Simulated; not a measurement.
Geometry relaxation of SiNH5O

System: SiNH5O.
Method: RKS CAM-B3LYP-D4/def2-SVP.

It belongs to a series of runs on one base structure; here: end point A relaxed. Figures and captions count atoms from 1; the log counts them from 0 in places.

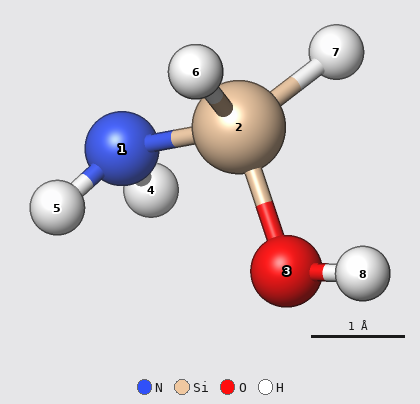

The starting structure (ball-and-stick view, seen at a tilt; atoms are numbered from 1 in the order of the input).

## Input
```yaml
crystal:
  periodic: [false, false, false]
  atoms:
    - { symbol: "N", position_ang: [-0.7726, 0.7439, -0.7554] }
    - { symbol: Si, position_ang: [0.4904, 0.1996, 0.1079] }
    - { symbol: O, position_ang: [-0.0774, -1.264, 0.6131] }
    - { symbol: H, position_ang: [-0.9679, 0.1142, -1.488] }
    - { symbol: H, position_ang: [-1.6245, 0.7826, -0.1652] }
    - { symbol: H, position_ang: [0.7477, 1.0952, 1.2629] }
    - { symbol: H, position_ang: [1.673, 0.0264, -0.7868] }
    - { symbol: H, position_ang: [0.6235, -1.7551, 1.1557] }
basis:
  gaussian: { orbitals: def2-SVP }
hamiltonian:
  xc: cam_b3lyp
  dispersion: d4
relax:
  f_tol: 0.015
  max_steps: 40
```

Run on 1 thread of Intel Xeon @ 2.50GHz (Skylake/Cascade Lake), 189 GiB of memory available, shared host.

Run as:
```bash
dft run input.yaml --threads 1 --pin off --max-ram 2048MiB --backend cpu --events-out ev --progress --plain --runs-dir out
```

## Log
```
The last accepted step is kept in [file] (removed where the run ends without a failure and the disk answers)
Engine: dft, x86_64-unknown-linux-gnu
Functional definition: CAM-B3LYP
  parameter alpha = 0.19
  parameter beta = 0.46
  parameter omega = 0.33/bohr
  parameter ac = 0.81
  exchange = (1 - alpha - beta)*b88_x + beta*b88_x_sr(omega) + alpha*exact_x + beta*exact_x_lr(omega)
  correlation = (1 - ac)*vwn5_c + ac*lyp_c
740 factors; integrals over basis functions are off by at most 3.3e-4 eV
264 factors; integrals over basis functions are off by at most 8.2e-7 eV
mean field evaluation 1: about -11483.6552 eV, gradient 6.3e1 eV
mean field evaluation 2: about -11480.5286 eV, gradient 7.4e1 eV
mean field evaluation 4: about -11490.7843 eV, gradient 2.9e0 eV
mean field evaluation 8: about -11490.8058 eV, gradient 4.3e-2 eV
mean field -11490.80582731 eV, -422.2793254057 hartree, gradient 5.5e-5 eV, S^2 0.000000; 0 other end points of the search recorded, 0 dependent functions left out
the calculation of the forces begins
reference -11490.80593732 eV, -422.2793294487 hartree; 17, 17 occupied and 54, 54 virtual orbitals, 740 factors
relax step   1: F+E_penalty+E_count = -11490.90233795 eV  Δ(F+E_penalty+E_count) = +0.000e0 eV  max|allowed force component| = 2.999e0 eV/Å  Δτ_max = 0.0000 Å  (23 SCF iters, accepted)
these checks for a lower state are left out or cut short: starts, cluster_reference, orbital_swaps, neighbouring_geometries, increment
740 factors; integrals over basis functions are off by at most 3.8e-4 eV
264 factors; integrals over basis functions are off by at most 8.0e-7 eV
mean field evaluation 16: about -11491.0767 eV, gradient 6.6e0 eV
mean field -11491.17862924 eV, -422.2930256238 hartree, gradient 1.5e-5 eV, S^2 0.000000; 0 other end points of the search recorded, 0 dependent functions left out
the calculation of the forces begins
reference -11491.17873916 eV, -422.2930296636 hartree; 17, 17 occupied and 54, 54 virtual orbitals, 740 factors
relax step   2: F+E_penalty+E_count = -11491.27433710 eV  Δ(F+E_penalty+E_count) = -3.720e-1 eV  max|allowed force component| = 1.264e0 eV/Å  Δτ_max = 0.1119 Å  (27 SCF iters, accepted)
these checks for a lower state are left out or cut short: starts, cluster_reference, orbital_swaps, neighbouring_geometries, increment
740 factors; integrals over basis functions are off by at most 4.3e-4 eV
264 factors; integrals over basis functions are off by at most 7.9e-7 eV
mean field -11491.28348068 eV, -422.2968788433 hartree, gradient 7.1e-5 eV, S^2 0.000000; 0 other end points of the search recorded, 0 dependent functions left out
the calculation of the forces begins
reference -11491.28359074 eV, -422.2968828877 hartree; 17, 17 occupied and 54, 54 virtual orbitals, 740 factors
relax step   3: F+E_penalty+E_count = -11491.37828596 eV  Δ(F+E_penalty+E_count) = -1.039e-1 eV  max|allowed force component| = 4.452e-1 eV/Å  Δτ_max = 0.1175 Å  (24 SCF iters, accepted)
these checks for a lower state are left out or cut short: starts, cluster_reference, orbital_swaps, neighbouring_geometries, increment
740 factors; integrals over basis functions are off by at most 4.6e-4 eV
264 factors; integrals over basis functions are off by at most 8.7e-7 eV
mean field evaluation 32: about -11491.2992 eV, gradient 9.3e-5 eV
mean field -11491.29919751 eV, -422.2974564261 hartree, gradient 1.4e-5 eV, S^2 0.000000; 0 other end points of the search recorded, 0 dependent functions left out
the calculation of the forces begins
reference -11491.29930788 eV, -422.2974604820 hartree; 17, 17 occupied and 54, 54 virtual orbitals, 740 factors
relax step   4: F+E_penalty+E_count = -11491.39404963 eV  Δ(F+E_penalty+E_count) = -1.576e-2 eV  max|allowed force component| = 4.264e-1 eV/Å  Δτ_max = 0.0620 Å  (27 SCF iters, accepted)
these checks for a lower state are left out or cut short: starts, cluster_reference, orbital_swaps, neighbouring_geometries, increment
740 factors; integrals over basis functions are off by at most 4.7e-4 eV
264 factors; integrals over basis functions are off by at most 8.1e-7 eV
mean field -11491.30838136 eV, -422.2977939265 hartree, gradient 1.6e-5 eV, S^2 0.000000; 0 other end points of the search recorded, 0 dependent functions left out
the calculation of the forces begins
reference -11491.30849168 eV, -422.2977979806 hartree; 17, 17 occupied and 54, 54 virtual orbitals, 740 factors
relax step   5: F+E_penalty+E_count = -11491.40309098 eV  Δ(F+E_penalty+E_count) = -9.041e-3 eV  max|allowed force component| = 2.387e-1 eV/Å  Δτ_max = 0.0871 Å  (27 SCF iters, accepted)
these checks for a lower state are left out or cut short: starts, cluster_reference, orbital_swaps, neighbouring_geometries, increment
740 factors; integrals over basis functions are off by at most 4.6e-4 eV
264 factors; integrals over basis functions are off by at most 8.2e-7 eV
mean field -11491.31113720 eV, -422.2978952016 hartree, gradient 3.1e-5 eV, S^2 0.000000; 0 other end points of the search recorded, 0 dependent functions left out
the calculation of the forces begins
reference -11491.31124751 eV, -422.2978992554 hartree; 17, 17 occupied and 54, 54 virtual orbitals, 740 factors
relax step   6: F+E_penalty+E_count = -11491.40586798 eV  Δ(F+E_penalty+E_count) = -2.777e-3 eV  max|allowed force component| = 2.875e-2 eV/Å  Δτ_max = 0.0306 Å  (24 SCF iters, accepted)
these checks for a lower state are left out or cut short: starts, cluster_reference, orbital_swaps, neighbouring_geometries, increment
740 factors; integrals over basis functions are off by at most 4.6e-4 eV
264 factors; integrals over basis functions are off by at most 8.2e-7 eV
mean field -11491.31117479 eV, -422.2978965829 hartree, gradient 6.9e-6 eV, S^2 0.000000; 0 other end points of the search recorded, 0 dependent functions left out
the calculation of the forces begins
reference -11491.31128509 eV, -422.2979006365 hartree; 17, 17 occupied and 54, 54 virtual orbitals, 740 factors
relax step   7: F+E_penalty+E_count = -11491.40591320 eV  Δ(F+E_penalty+E_count) = -4.522e-5 eV  max|allowed force component| = 9.109e-4 eV/Å  Δτ_max = 0.0048 Å  (22 SCF iters, accepted)
740 factors; integrals over basis functions are off by at most 4.6e-4 eV
264 factors; integrals over basis functions are off by at most 8.2e-7 eV
mean field evaluation 64: about -11491.3112 eV, gradient 1.6e-3 eV
```

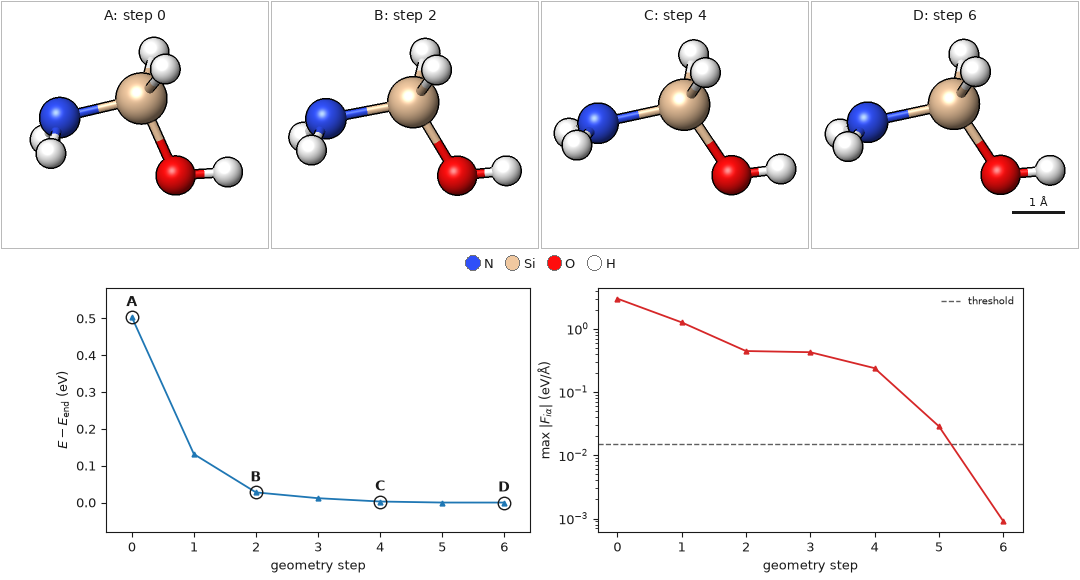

Frames of the relaxation (ball-and-stick view, seen at a tilt) above the curves, on which the letters mark them (the first geometry is step 0 here and step 1 in the log).

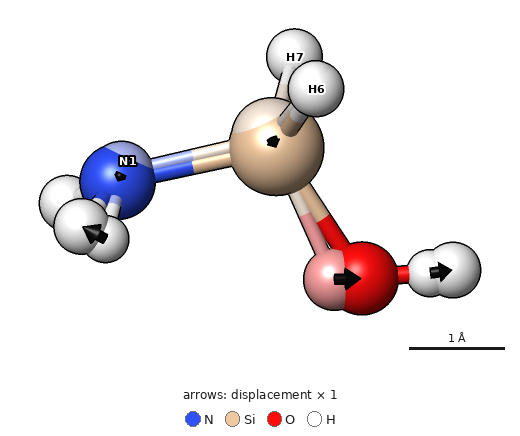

Start (faint) and end (solid) with the displacements as black arrows, at true length (ball-and-stick view, seen at a tilt). The two geometries are laid on each other by the best rigid fit. The largest move after the best rigid fit is that of H4, 0.31 Å. Largest moves by element: H 0.31 Å, O 0.29 Å, Si 0.12 Å, N 0.10 Å. Distances before and after: N1–Si2 1.624 → 1.711 Å, O3–H8 1.013 → 0.963 Å, N1–H4 0.986 → 1.014 Å, N1–H5 1.037 → 1.014 Å. Among the angles that change: Si2–N1–H4 109.6° → 120.6°, N1–Si2–O3 101.1° → 111.5°, Si2–O3–H8 110.9° → 118.2°. The energy falls by 0.504 eV in 6 geometry steps. Largest force component: 3 eV/Å at the start, 0.00091 eV/Å at the end. (Atoms are counted from 1 in the order of the input.)

```
mean field -11491.31117479 eV, -422.2978965829 hartree, gradient 6.9e-6 eV, S^2 0.000000; 1 other end points of the search recorded, 0 dependent functions left out
the calculation of the forces begins
reference -11491.31128509 eV, -422.2979006365 hartree; 17, 17 occupied and 54, 54 virtual orbitals, 740 factors
Total energy: -11491.40602350 eV, -422.3013822089 hartree
Atom 0 at    -0.861992     0.700971    -0.766358 Å, force     0.000110     0.000557     0.000005 eV/Å
Atom 1 at     0.454756     0.092627     0.140556 Å, force     0.000167     0.000018     0.000297 eV/Å
Atom 2 at     0.122824    -1.416542     0.763873 Å, force    -0.000810     0.000900    -0.000911 eV/Å
Atom 3 at    -1.071282     0.327474    -1.685517 Å, force    -0.000026    -0.000191     0.000228 eV/Å
Atom 4 at    -1.703477     1.024265    -0.302037 Å, force     0.000192    -0.000744    -0.000018 eV/Å
Atom 5 at     0.723083     1.044505     1.255269 Å, force     0.000149     0.000035    -0.000338 eV/Å
Atom 6 at     1.633630     0.012787    -0.767219 Å, force    -0.000217     0.000122     0.000097 eV/Å
Atom 7 at     0.794658    -1.843287     1.305632 Å, force     0.000434    -0.000698     0.000639 eV/Å
Dipole moment:    -0.024681    -0.064813     0.027269 e Å
```

## Trajectory as extended XYZ (Å, eV, eV/Å), 7 frames, from step=1 to step=7
```
8
Properties=species:S:1:pos:R:3:forces:R:3 step=1 energy=-11490.90234
N    -0.7726    0.7439   -0.7554   -2.9988   2.3470  -0.3129
Si    0.4904    0.1996    0.1079    2.1959  -0.6544   1.2695
O    -0.0774   -1.2640    0.6131    2.1099  -1.9868   1.9090
H    -0.9679    0.1142   -1.4880   -0.4965  -0.7728  -1.4740
H    -1.6245    0.7826   -0.1652    0.5155   0.2308  -0.5813
H     0.7477    1.0952    1.2629    0.2264   0.0585   0.0459
H     1.6730    0.0264   -0.7868    0.0911   0.0959   0.1680
H     0.6235   -1.7551    1.1557   -1.6434   0.6818  -1.0242
8
Properties=species:S:1:pos:R:3:forces:R:3 step=2 energy=-11491.27434
N    -0.8169    0.7637   -0.7780   -1.2637   0.5396  -0.3643
Si    0.4664    0.1669    0.1163    1.0958  -0.5126   0.7251
O    -0.0122   -1.3313    0.6739    0.9225  -0.4176   0.6127
H    -1.0325    0.1633   -1.5652   -0.1467   0.0538  -0.3419
H    -1.6714    0.8566   -0.2196    0.1654   0.1653  -0.2686
H     0.7939    1.0709    1.2549   -0.0815   0.0287   0.0014
H     1.6864    0.0398   -0.7353   -0.0777   0.0011  -0.0385
H     0.6784   -1.7870    1.1971   -0.6140   0.1417  -0.3258
8
Properties=species:S:1:pos:R:3:forces:R:3 step=3 energy=-11491.37829
N    -0.8387    0.7718   -0.7858   -0.1746  -0.4293  -0.1912
Si    0.4656    0.1264    0.1321   -0.0314  -0.2147   0.1457
O     0.0662   -1.3878    0.7377   -0.0187   0.4452  -0.2486
H    -1.0674    0.2480   -1.6386    0.0799   0.3029   0.2664
H    -1.7020    0.9329   -0.2672    0.0841   0.0948  -0.0897
H     0.7593    1.0564    1.2615   -0.0337  -0.0156  -0.0464
H     1.6628    0.0164   -0.7510   -0.0586   0.0151  -0.0082
H     0.7464   -1.8213    1.2556    0.1530  -0.1983   0.1721
8
Properties=species:S:1:pos:R:3:forces:R:3 step=4 energy=-11491.39405
N    -0.8612    0.7182   -0.7733    0.4264  -0.0910   0.1907
Si    0.4665    0.1153    0.1374   -0.1258   0.1013  -0.1120
O     0.1162   -1.3857    0.7510   -0.0422  -0.2564   0.1150
H    -1.0526    0.2855   -1.6709   -0.1993   0.0816   0.0317
H    -1.6981    0.9901   -0.2702   -0.1331  -0.0167  -0.1656
H     0.7332    1.0645    1.2502    0.0214   0.0468   0.0307
H     1.6398    0.0271   -0.7711    0.0553   0.0197  -0.0320
H     0.7485   -1.8721    1.2911   -0.0027   0.1147  -0.0586
8
Properties=species:S:1:pos:R:3:forces:R:3 step=5 energy=-11491.40309
N    -0.8673    0.6812   -0.7598   -0.2387   0.0816  -0.1544
Si    0.4467    0.0770    0.1420    0.0857   0.0504   0.0492
O     0.1316   -1.4326    0.7711    0.0757  -0.0399   0.0488
H    -1.0744    0.3508   -1.6968    0.0598  -0.0127   0.0624
H    -1.6995    1.0565   -0.3160    0.0821  -0.0416   0.0254
H     0.7093    1.0329    1.2560    0.0062  -0.0144  -0.0019
H     1.6248    0.0075   -0.7681    0.0034  -0.0197   0.0066
H     0.8211   -1.8306    1.3157   -0.0743  -0.0037  -0.0360
8
Properties=species:S:1:pos:R:3:forces:R:3 step=6 energy=-11491.40587
N    -0.8626    0.6988   -0.7657   -0.0288   0.0076  -0.0185
Si    0.4541    0.0910    0.1407    0.0037  -0.0008   0.0084
O     0.1242   -1.4185    0.7647    0.0010   0.0061  -0.0041
H    -1.0723    0.3296   -1.6867    0.0095  -0.0003   0.0105
H    -1.7032    1.0286   -0.3040    0.0145  -0.0065   0.0033
H     0.7214    1.0432    1.2555    0.0010  -0.0011  -0.0015
H     1.6330    0.0124   -0.7672   -0.0003  -0.0017   0.0007
H     0.7975   -1.8424    1.3068   -0.0006  -0.0034   0.0012
8
Properties=species:S:1:pos:R:3:forces:R:3 step=7 energy=-11491.40591
N    -0.8620    0.7010   -0.7664    0.0001   0.0006   0.0000
Si    0.4548    0.0926    0.1406    0.0002   0.0000   0.0003
O     0.1228   -1.4165    0.7639   -0.0008   0.0009  -0.0009
H    -1.0713    0.3275   -1.6855    0.0000  -0.0002   0.0002
H    -1.7035    1.0243   -0.3020    0.0002  -0.0007   0.0000
H     0.7231    1.0445    1.2553    0.0001   0.0000  -0.0003
H     1.6336    0.0128   -0.7672   -0.0002   0.0001   0.0001
H     0.7947   -1.8433    1.3056    0.0004  -0.0007   0.0006
```

## Summary

```json
{"quantity": "outcome", "value": "converged"}
{"quantity": "total energy", "value": "−11491.4060 eV"}
{"quantity": "mean-field energy", "value": "−11491.3113 eV"}
{"quantity": "largest force (length of the vector) at the end", "value": "0.002 eV/Å"}
{"quantity": "wall time", "value": "43 s"}
{"quantity": "peak memory", "value": "0.16 GiB"}
```
